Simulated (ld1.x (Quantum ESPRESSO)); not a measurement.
# Pseudopotential generation for Os

Osmium (Os, Z = 76), core [Kr] 4d10 4f14, reference valence 5s2 5p6 5d6 6s2 6p0, valence charge 16. Level asked for: ultrasoft potential, PBE, scalar-relativistic, made with ld1.x (Quantum ESPRESSO) 7.5.

**The input**
```
 &input
   title='Os', zed=76., rel=1, dft='PBE', iswitch=3,
   config='[Xe] 4f14 5d6 6s2 6p0',
   nld=3, rlderiv=2.55, eminld=-9.0, emaxld=5.0, deld=0.04
 /
 &inputp
   pseudotype=3, tm=.true., lloc=-2, rcloc=1.90,
   nlcc=.false.,
   file_pseudopw='Os.UPF', file_wfcaegen='ae.wfc', file_wfcncgen='nc.wfc', file_beta='beta', file_chi='chi', file_wfcusgen='us.wfc'
 /
6
5S  1  0   2.00   0.00  1.30  1.55  0.0
6S  2  0   2.00   0.00  1.30  1.55  0.0
5P  2  1   6.00   0.00  2.05  2.35  0.0
6P  3  1   0.00   0.00  2.05  2.35  0.0
5D  3  2   6.00   0.00  1.70  2.25  0.0
5D  3  2   0.00   3.75  1.70  2.25  0.0
 &test
   configts(1)='5s2 5p6 5d6 6s2 6p0'
 /
```

Hardware: 1 CPU thread, shared host.

Run as:
```bash
ld1.x < Os.in > Os.out
```

**The program's output**
```
     Program LD1 v.7.5
     --------------------------- All-electron run ----------------------------

     Os
     scalar relativistic calculation

     atomic number is 76.00
     dft =PBE   lsd =0 sic =0 latt =0  beta=0.20 tr2=1.0E-14
     Exchange-correlation= PBE
                           (   1   4   3   4   0   0   0)
     mesh =1275 r(mesh) =  98.91557 a.u. xmin = -7.00 dx = 0.01250
     1 Ry =  13.60569312 eV, c = 137.03599908

     n l     nl                  e(Ry)          e(Ha)          e(eV)
     1 0     1S 1( 2.00)     -5430.1462     -2715.0731    -73880.9027
     2 0     2S 1( 2.00)      -945.6987      -472.8494    -12866.8869
     2 1     2P 1( 6.00)      -823.3600      -411.6800    -11202.3830
     3 0     3S 1( 2.00)      -220.0785      -110.0393     -2994.3208
     3 1     3P 1( 6.00)      -184.1637       -92.0819     -2505.6750
     4 0     4S 1( 2.00)       -46.4449       -23.2225      -631.9155
     4 1     4P 1( 6.00)       -34.6678       -17.3339      -471.6795
     3 2     3D 1(10.00)      -144.0773       -72.0387     -1960.2717
     5 0     5S 1( 2.00)        -6.7289        -3.3645       -91.5514
     5 1     5P 1( 6.00)        -3.7366        -1.8683       -50.8392
     4 2     4D 1(10.00)       -20.0549       -10.0275      -272.8609
     4 3     4F 1(14.00)        -3.8204        -1.9102       -51.9789
     5 2     5D 1( 6.00)        -0.4597        -0.2299        -6.2549
     6 0     6S 1( 2.00)        -0.4518        -0.2259        -6.1465
     6 1     6P 1( 0.00)        -0.0933        -0.0466        -1.2693

     final scf error:  2.4E-15 reached in  25 iterations

     Etot =  -34507.716204 Ry,  -17253.858102 Ha, -469501.397054 eV

     Ekin =   38256.971299 Ry,   19128.485650 Ha,  520512.611316 eV
     Encl =  -85532.524044 Ry,  -42766.262022 Ha,-1163729.274172 eV
     Eh   =   13444.156886 Ry,    6722.078443 Ha,  182917.072883 eV
     Exc  =    -676.320346 Ry,    -338.160173 Ha,   -9201.807080 eV

     normalization and overlap integrals

     s(1S/1S) =  1.000000  <r> =   0.0177  <r2> =    0.0004  r(max) =   0.0110
     s(2S/2S) =  1.000000  <r> =   0.0749  <r2> =    0.0066  r(max) =   0.0636
     s(2P/2P) =  1.000000  <r> =   0.0673  <r2> =    0.0055  r(max) =   0.0520
     s(3S/3S) =  1.000000  <r> =   0.1939  <r2> =    0.0430  r(max) =   0.1794
     s(3P/3P) =  1.000000  <r> =   0.1945  <r2> =    0.0439  r(max) =   0.1772
     s(4S/4S) =  1.000000  <r> =   0.4318  <r2> =    0.2104  r(max) =   0.4042
     s(4P/4P) =  1.000000  <r> =   0.4594  <r2> =    0.2400  r(max) =   0.4250
     s(3D/3D) =  1.000000  <r> =   0.1762  <r2> =    0.0364  r(max) =   0.1450
     s(5S/5S) =  1.000000  <r> =   1.0059  <r2> =    1.1360  r(max) =   0.9110
     s(5P/5P) =  1.000000  <r> =   1.1696  <r2> =    1.5498  r(max) =   1.0323
     s(4D/4D) =  1.000000  <r> =   0.4890  <r2> =    0.2767  r(max) =   0.4357
     s(4F/4F) =  1.000000  <r> =   0.5565  <r2> =    0.3822  r(max) =   0.4042
     s(5D/5D) =  1.000000  <r> =   1.8168  <r2> =    3.9997  r(max) =   1.3590
     s(6S/6S) =  1.000000  <r> =   2.9803  <r2> =   10.1824  r(max) =   2.4763
     s(6P/6P) =  1.000000  <r> =   4.6965  <r2> =   26.2011  r(max) =   3.5582

     ------------------------ End of All-electron run ------------------------

     --------------------- Generating US pseudopotential ---------------------

      Generating local potential from pseudized AE potential:
      Matching radius rcloc =   1.9000
      Enforcing V''(0)=0 (lloc=-2)

      Local pseudo, rcloc= 1.905 Estimated cut-off energy=     9.00 Ry

      Wfc   5S  rcut= 1.309  Using Troullier-Martins method
      Wfc-us  5S rcutus= 1.559  Estimated cut-off energy=    22.62 Ry

      Wfc   6S  rcut= 1.309  Using Troullier-Martins method
      Wfc-us  6S rcutus= 1.559  Estimated cut-off energy=    45.05 Ry

      Wfc   5P  rcut= 2.053  Using Troullier-Martins method
      Wfc-us  5P rcutus= 2.326  Estimated cut-off energy=    16.51 Ry

      Wfc   6P  rcut= 2.053  Using Troullier-Martins method
      Wfc-us  6P rcutus= 2.326  Estimated cut-off energy=    12.54 Ry

      Wfc   5D  rcut= 1.681  Using Troullier-Martins method
      Wfc-us  5D rcutus= 2.269  Estimated cut-off energy=    22.68 Ry

      Wfc   5D  rcut= 1.681  Using Troullier-Martins method
      Wfc-us  5D rcutus= 2.269  Estimated cut-off energy=    20.69 Ry

     ------------------- End of pseudopotential generation -------------------

     --------------------------- All-electron run ----------------------------

     Os
     scalar relativistic calculation

     atomic number is 76.00
     dft =PBE   lsd =0 sic =0 latt =0  beta=0.20 tr2=1.0E-14
     Exchange-correlation= PBE
                           (   1   4   3   4   0   0   0)
     mesh =1275 r(mesh) =  98.91557 a.u. xmin = -7.00 dx = 0.01250
     1 Ry =  13.60569312 eV, c = 137.03599908

     n l     nl                  e(Ry)          e(Ha)          e(eV)
     1 0     1S 1( 2.00)     -5430.1462     -2715.0731    -73880.9027
     2 0     2S 1( 2.00)      -945.6987      -472.8494    -12866.8869
     2 1     2P 1( 6.00)      -823.3600      -411.6800    -11202.3830
     3 0     3S 1( 2.00)      -220.0785      -110.0393     -2994.3208
     3 1     3P 1( 6.00)      -184.1637       -92.0819     -2505.6750
     4 0     4S 1( 2.00)       -46.4449       -23.2225      -631.9155
     4 1     4P 1( 6.00)       -34.6678       -17.3339      -471.6795
     3 2     3D 1(10.00)      -144.0773       -72.0387     -1960.2717
     5 0     5S 1( 2.00)        -6.7289        -3.3645       -91.5514
     5 1     5P 1( 6.00)        -3.7366        -1.8683       -50.8392
     4 2     4D 1(10.00)       -20.0549       -10.0275      -272.8609
     4 3     4F 1(14.00)        -3.8204        -1.9102       -51.9789
     5 2     5D 1( 6.00)        -0.4597        -0.2299        -6.2549
     6 0     6S 1( 2.00)        -0.4518        -0.2259        -6.1465
     6 1     6P 1( 0.00)        -0.0933        -0.0466        -1.2693

     final scf error:  2.4E-15 reached in  25 iterations

     Etot =  -34507.716204 Ry,  -17253.858102 Ha, -469501.397054 eV

     Ekin =   38256.971299 Ry,   19128.485650 Ha,  520512.611316 eV
     Encl =  -85532.524044 Ry,  -42766.262022 Ha,-1163729.274172 eV
     Eh   =   13444.156886 Ry,    6722.078443 Ha,  182917.072883 eV
     Exc  =    -676.320346 Ry,    -338.160173 Ha,   -9201.807080 eV

     normalization and overlap integrals

     s(1S/1S) =  1.000000  <r> =   0.0177  <r2> =    0.0004  r(max) =   0.0110
     s(2S/2S) =  1.000000  <r> =   0.0749  <r2> =    0.0066  r(max) =   0.0636
     s(2P/2P) =  1.000000  <r> =   0.0673  <r2> =    0.0055  r(max) =   0.0520
     s(3S/3S) =  1.000000  <r> =   0.1939  <r2> =    0.0430  r(max) =   0.1794
     s(3P/3P) =  1.000000  <r> =   0.1945  <r2> =    0.0439  r(max) =   0.1772
     s(4S/4S) =  1.000000  <r> =   0.4318  <r2> =    0.2104  r(max) =   0.4042
     s(4P/4P) =  1.000000  <r> =   0.4594  <r2> =    0.2400  r(max) =   0.4250
     s(3D/3D) =  1.000000  <r> =   0.1762  <r2> =    0.0364  r(max) =   0.1450
     s(5S/5S) =  1.000000  <r> =   1.0059  <r2> =    1.1360  r(max) =   0.9110
     s(5P/5P) =  1.000000  <r> =   1.1696  <r2> =    1.5498  r(max) =   1.0323
     s(4D/4D) =  1.000000  <r> =   0.4890  <r2> =    0.2767  r(max) =   0.4357
     s(4F/4F) =  1.000000  <r> =   0.5565  <r2> =    0.3822  r(max) =   0.4042
     s(5D/5D) =  1.000000  <r> =   1.8168  <r2> =    3.9997  r(max) =   1.3590
     s(6S/6S) =  1.000000  <r> =   2.9803  <r2> =   10.1824  r(max) =   2.4763
     s(6P/6P) =  1.000000  <r> =   4.6965  <r2> =   26.2011  r(max) =   3.5582

     ------------------------ End of All-electron run ------------------------

     Computing logarithmic derivative in   2.55496

       Warning: n=1, l=0 expected 0 nodes, found 1
       Setting wfc to zero for this iteration
       (This warning will only be printed once per wavefunction)

       Zero norm: self consistency problem; state:  1 (l=  0, j=0.0)

       Warning: n=2, l=0 expected 1 nodes, found 2
       Setting wfc to zero for this iteration
       (This warning will only be printed once per wavefunction)

       Zero norm: self consistency problem; state:  4 (l=  0, j=0.0)
       Zero norm: self consistency problem; state:  1 (l=  0, j=0.0)

       Warning: n=2, l=1 expected 0 nodes, found 1
       Setting wfc to zero for this iteration
       (This warning will only be printed once per wavefunction)

       Zero norm: self consistency problem; state:  2 (l=  1, j=0.0)

       Warning: n=3, l=2 expected 0 nodes, found 1
       Setting wfc to zero for this iteration
       (This warning will only be printed once per wavefunction)

       Zero norm: self consistency problem; state:  3 (l=  2, j=0.0)

 %%%%%%%%%%%%%%%%%%%%%%%%%%%%%%%%%%%%%%%%%%%%%%%%%%%%%%%%%%%%%%%%%%%%%%%%%%%%%%
     Error in routine chargeps (1):
     negative rho
 %%%%%%%%%%%%%%%%%%%%%%%%%%%%%%%%%%%%%%%%%%%%%%%%%%%%%%%%%%%%%%%%%%%%%%%%%%%%%%

     stopping ...
```

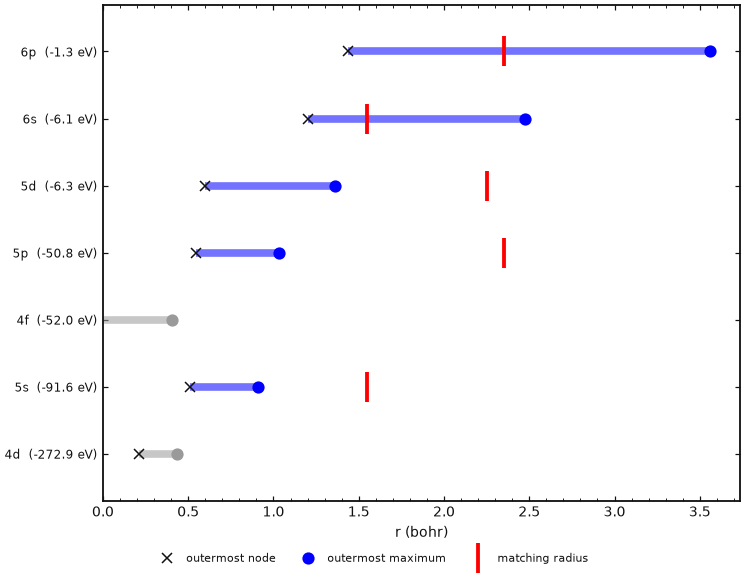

*Outer shells of the all-electron reference atom: each bar runs from the outermost node (or the nucleus) to the outermost maximum of u(r); the tick is the radius chosen for the pseudo-wave. Shells without a tick have no pseudo-wave of their own. Levels, nodes and maxima are from ld1.x, scalar-relativistic.*

- Radii against the shells: 5s: 1.55 bohr, outside the maximum; 5p: 2.35 bohr, outside the maximum; 5d: 2.25 bohr, outside the maximum; 6s: 1.55 bohr, between node and maximum; 6p: 2.35 bohr, between node and maximum.

**What the run reported**

- outcome: ended with an error
- wall time: 0.57 s

**Diagnosis**

The generator stopped with the message “chargeps: negative rho”. In words: the spherical valence density built from the smooth waves and the augmentation charge turned negative at some radius.
